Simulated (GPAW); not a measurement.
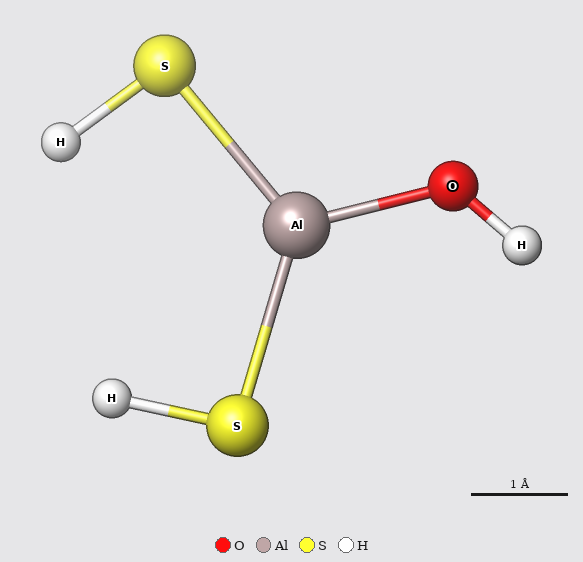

The structure as given in the input (ball-and-stick view, seen on its broad side). Sticks mark near contacts.

# Atomisation calculation of AlH₃S₂O

AlH₃S₂O, computed with PBE/plane waves, RKS, scalar-relativistic datasets (GPAW 26.7.0).

The geometry comes from this level: PBE0-D4/def2-TZVP.

## Input (calc.py)
```python
from ase import Atoms
from ase.io import read
from gpaw import GPAW, PW

# Structure
mol = read('molecule.xyz')
mol.center(vacuum=4.5)

# DFT calculator
gpaw_calc = GPAW(mode={'name': 'pw', 'ecut': 400},
                 maxiter=100,
                 xc='PBE',
                 symmetry='off',
                 txt='-')
mol.calc = gpaw_calc

e = mol.get_potential_energy()
e_mol = {'PBE': e}

# Atoms
e_atom = {}
for symbol in sorted(set(mol.symbols)):
    atom = Atoms(symbol, cell=mol.cell, pbc=mol.pbc)
    atom.center()
    atom.calc = GPAW(mode={'name': 'pw', 'ecut': 400},
                     xc='PBE',
                     maxiter=150,
                     symmetry='off',
                     hund=True,
                     txt=f'{symbol}_atom.txt')
    e = atom.get_potential_energy()
    e_atom[symbol] = {'PBE': e}

atomisation = {xc: sum(e_atom[x][xc] for x in mol.symbols) - e_mol[xc] for xc in e_mol}
for xc, de in atomisation.items():
    print(f'{xc:32} {de:9.3f} eV')
```

## File molecule.xyz
```
7

O     -1.985100     0.181200     0.466200
Al    -0.338900     0.027200     0.141900
S      0.965600     0.014800     1.879700
S      0.363100    -0.144100    -1.916700
H     -2.678100     0.202700    -0.190400
H      2.078300    -0.118200     1.138300
H      1.656500    -0.231700    -1.564700
```

Run as:
```bash
python3 -u calc.py | tee calc.out
```

## Output
```
__  _  _
 | _ |_)|_||  |
 |__||  | ||/\| - 26.7.0

units:  Angstrom and eV
cores:  1
OpenMP: False

Versions:
  Python: 3.12.14
  ASE:    3.29.0
  Numpy:  2.5.5
  Scipy:  1.18.1
  Libxc:  7.0.0

        _gpaw.cpython-312-aarch64-linux-gnu.so

Input parameters:
  mode=PW(ecut=400),
  maxiter=100,
  symmetry=Symmetry(point_group=False, time_reversal=False),
  xc=XC(name='PBE')

Diagonalizing LCAO Hamiltonian
Converting LCAO to pw mode
       .---------------------------------.
      /|                                 |
     / |                                 |
    /  |                                 |
   /   |                                 |
  /    |                                 |
 *     |                                 |
 |     |                                 |
 |     |                                 |
 |     |                S                |
 |     |         O         H             |
 |     |       H     Al                  |
 |     |                                 |
 |     |               S  H              |
 |     |                                 |
 |     |                                 |
 |     .---------------------------------.
 |    /                                 /
 |   /                                 /
 |  /                                 /
 | /                                 /
 |/                                 /
 *---------------------------------*

Atoms  # Å, Bohr magnetons
|   | symbol |        x |        y |        z |    initial magnetic moments |
|---|--------|----------|----------|----------|-----------------------------|
| 0 |      O | 5.193000 | 4.912900 | 6.882900 | ( 0.0000,  0.0000,  0.0000) |
| 1 |     Al | 6.839200 | 4.758900 | 6.558600 | ( 0.0000,  0.0000,  0.0000) |
| 2 |      S | 8.143700 | 4.746500 | 8.296400 | ( 0.0000,  0.0000,  0.0000) |
| 3 |      S | 7.541200 | 4.587600 | 4.500000 | ( 0.0000,  0.0000,  0.0000) |
| 4 |      H | 4.500000 | 4.934400 | 6.226300 | ( 0.0000,  0.0000,  0.0000) |
| 5 |      H | 9.256400 | 4.613500 | 7.555000 | ( 0.0000,  0.0000,  0.0000) |
| 6 |      H | 8.834600 | 4.500000 | 4.852000 | ( 0.0000,  0.0000,  0.0000) |

Unit cell  # Å
| periodic |         x |        y |         z |   lengths |    angles |
|----------|-----------|----------|-----------|-----------|-----------|
|       no | 13.756400 | 0.000000 |  0.000000 | 13.756400 | 90.000000 |
|       no |  0.000000 | 9.434400 |  0.000000 |  9.434400 | 90.000000 |
|       no |  0.000000 | 0.000000 | 12.796400 | 12.796400 | 90.000000 |

Number of symmetries: 1
Symmetry operations  # r_c * U_cc + t_c -> r_c
|   | kind |            matrix            |
|---|------|------------------------------|
| 0 |  E   |  1, 0, 0,  0, 1, 0,  0, 0, 1 |

BZ-sampling:
  Number of BZ points: 1
  Number of IBZ points: 1

  Monkhorst-Pack size: [1, 1, 1]
  Monkhorst-Pack shift: [0, 0, 0]

K-points  # in reciprocal-cell coordinates
|   |                                coordinates |     weight |
|---|--------------------------------------------|------------|
| 0 | (  0.00000000,   0.00000000,   0.00000000) | 1.00000000 |

Plane wave coefficients: 15106
Cutoff: 400.0 eV

Spin-components: 1 (collinear spins)
Bands:           19
Projectors:      29
Spin-degeneracy: 2
Datatype:        float64

  Storage: CPU
  Wave functions: 4_592_224 bytes (4_592_224 per core)
  Projectors: 8_217_664 bytes (8_217_664 per core)

Parallelization:
  kpt:    1
  domain: 1
  band:   1

Density:
  Valence electrons: 24.0
  Components: 1
  Grid points: [64 45 60]
  Charge: 0.0  # |e|

Potential:
  Grid points: [64 45 60]

species:
  O:
    name:    Oxygen
    Z:       8.0
    valence: 6
    core:    2
    charge:  0.0  # [|e|]
    file:    O.PBE.gz
    compensation charges:
      type: gauss
      rc: 0.21  # [Å]
      lmax: 2
    cutoffs:
      filter: 1.17  # [Å]
      core: 0.83  # [Å]
    projectors
    | kind |    occ | energy [eV] | rcut [Å] |
    |------|--------|-------------|----------|
    |   2s |  2.000 |     -23.961 |    0.688 |
    |   2p |  4.000 |      -9.029 |    0.598 |
    |    s |        |       3.251 |    0.688 |
    |    p |        |      18.182 |    0.598 |
    |    d |        |       0.000 |    0.619 |

    Using partial waves for O as LCAO basis

  Al:
    name:    Aluminium
    Z:       13.0
    valence: 3
    core:    10
    charge:  0.0  # [|e|]
    file:    Al.PBE.gz
    compensation charges:
      type: gauss
      rc: 0.34  # [Å]
      lmax: 2
    cutoffs:
      filter: 1.91  # [Å]
      core: 2.36  # [Å]
    projectors
    | kind |    occ | energy [eV] | rcut [Å] |
    |------|--------|-------------|----------|
    |   3s |  2.000 |      -7.753 |    1.085 |
    |   3p |  1.000 |      -2.712 |    1.085 |
    |    s |        |      19.459 |    1.085 |
    |    p |        |      24.499 |    1.085 |
    |    d |        |       0.000 |    1.085 |

    Using partial waves for Al as LCAO basis

  S:
    name:    Sulfur
    Z:       16.0
    valence: 6
    core:    10
    charge:  0.0  # [|e|]
    file:    S.PBE.gz
    compensation charges:
      type: gauss
      rc: 0.24  # [Å]
      lmax: 2
    cutoffs:
      filter: 1.77  # [Å]
      core: 1.66  # [Å]
    projectors
    | kind |    occ | energy [eV] | rcut [Å] |
    |------|--------|-------------|----------|
    |   3s |  2.000 |     -17.254 |    0.974 |
    |   3p |  4.000 |      -7.008 |    0.979 |
    |    s |        |       9.957 |    0.974 |
    |    p |        |      20.203 |    0.979 |
    |    d |        |       0.000 |    0.900 |

    Using partial waves for S as LCAO basis

  H:
    name:    Hydrogen
    Z:       1.0
    valence: 1
    core:    0
    charge:  0.0  # [|e|]
    file:    H.PBE.gz
    compensation charges:
      type: gauss
      rc: 0.15  # [Å]
      lmax: 2
    cutoffs:
      filter: 0.85  # [Å]
      core: 0.53  # [Å]
    projectors
    | kind |    occ | energy [eV] | rcut [Å] |
    |------|--------|-------------|----------|
    |   1s |  1.000 |      -6.494 |    0.476 |
    |    s |        |      20.717 |    0.476 |
    |    p |        |       0.000 |    0.476 |

    Using partial waves for H as LCAO basis

Reference energy: -30396.985848  # eV

eigensolver:
  PPCG
  Converge bands: occupied
  niter=2

density mixing:
  MSR1-Mixer
  Pratt-step length: 0.05
  Maximum mixing coefficient: 0.75
  Old densities: 10
  SVD Regularization: 0.005
  Good broyden scale: 1.0
  Trust region scale: 1.0
  Backstep threshold: 4.0
  History deletion threshold: 6.0
  Fourier metric: weight=20.0, sigma=0.015

occupation numbers:
  # Zero width

poisson solver:
  ecut: 3200.0  # eV

xc functional:
  name: PBE with 2 nearest neighbor stencil

Initialization done in: 0.948 s

convergence criteria:
- Maximum [total energy] change in last 3 cyles: 0.0005 eV / valence electron
- Maximum integral of absolute [dens]ity change: 0.0001 electrons / valence electron
- Maximum integral of absolute [eigenst]ate change: 4e-08 eV^2 / valence electron
maximum number of iterations: 100

SCF iterations
|iter     |     time |      energy | eigst |  dens |
|---------|----------|-------------|-------|-------|
|iter:   1| 00:00:01 |  -32.453219 | +0.20 |       |
|iter:   2| 00:00:02 |  -31.933861 | -1.41 | -0.74 |
|iter:   3| 00:00:03 |  -29.984851 | -0.97 | -0.78 |
|iter:   4| 00:00:04 |  -29.948572 | -2.05 | -1.28 |
|iter:   5| 00:00:05 |  -29.940411 | -2.68 | -1.64 |
|iter:   6| 00:00:06 |  -29.940466c| -3.78 | -2.18 |
|iter:   7| 00:00:07 |  -29.940571c| -4.91 | -2.71 |
|iter:   8| 00:00:07 |  -29.940577c| -5.90 | -3.37 |
|iter:   9| 00:00:08 |  -29.940577c| -6.97 | -3.96 |
|iter:  10| 00:00:09 |  -29.940577c| -7.89c| -4.58c|

Converged in 10 steps
SCF loop duration: 8.881 s (0.888 s/step)
Energy contributions relative to reference atoms: (reference = -30396.985848)

Energy contributions:
  Kinetic:          30.173349
  Coulomb:         -30.461524
  Zero:             -0.061688
  External:          0.000000
  Xc:              -29.590714
  Entropy:           0.000000
  Spinorbit:         0.000000
  ----------------------------
  Free energy:     -29.940577
  Extrapolated:    -29.940577

dipole moment: (0.064047, -0.017990, -0.230669)  # |e|*Ang

Fermi level: -3.692
Eigenvalues  # (at kpt = [0.000, 0.000, 0.000])
| band index |      eig [eV] | occ [0-2] |
|------------|---------------|-----------|
|          0 |       -24.452 |     2.000 |
|        ... |               |           |
|          4 |       -10.110 |     2.000 |
|          5 |        -9.756 |     2.000 |
|          6 |        -8.715 |     2.000 |
|          7 |        -7.769 |     2.000 |
|          8 |        -7.616 |     2.000 |
|          9 |        -7.021 |     2.000 |
|         10 |        -6.408 |     2.000 |
|         11 |        -6.052 |     2.000 |
|         12 |        -1.332 |     0.000 |
|         13 |        -0.766 |     0.000 |
|         14 |        -0.502 |     0.000 |
|         15 |        -0.115 |     0.000 |
|         16 |         0.158 |     0.000 |
|         17 |         0.430 |     0.000 |
|         18 |         0.856 |     0.000 |

Gap: 4.720 eV
Transition (v -> c):
  (s=0, k=0, n=11, [0.00, 0.00, 0.00]) -> (s=0, k=0, n=12, [0.00, 0.00, 0.00])
No difference between direct/indirect transitions
vacuum-level: 0.444  # V
PBE                                 24.018 eV
```

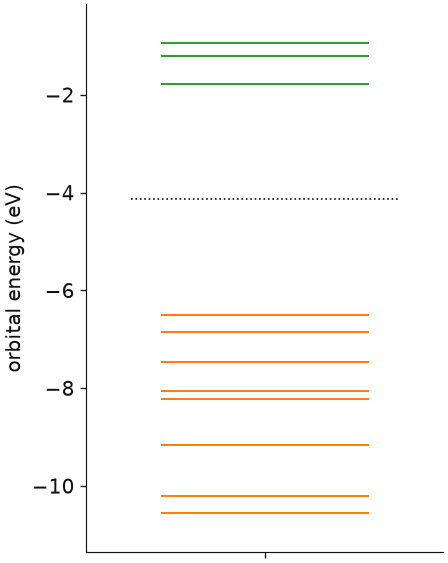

Orbital energies near the frontier; the dotted line parts filled from empty levels, and levels within 0.02 eV of each other stand side by side. Highest filled −6.50 eV, lowest empty −1.78 eV, 4.72 eV apart.

## Summary

```csv
quantity,value
outcome,converged
energy relative to the program's reference atoms,−29.9406 eV
atomisation energy,24.018 eV
HOMO,−6.50 eV
LUMO,−1.78 eV
dipole moment,1.15 D
hardware,"1 thread of Arm Neoverse V2, 24 GiB of memory available, shared host"
wall time,39 s
peak memory,0.97 GiB
```
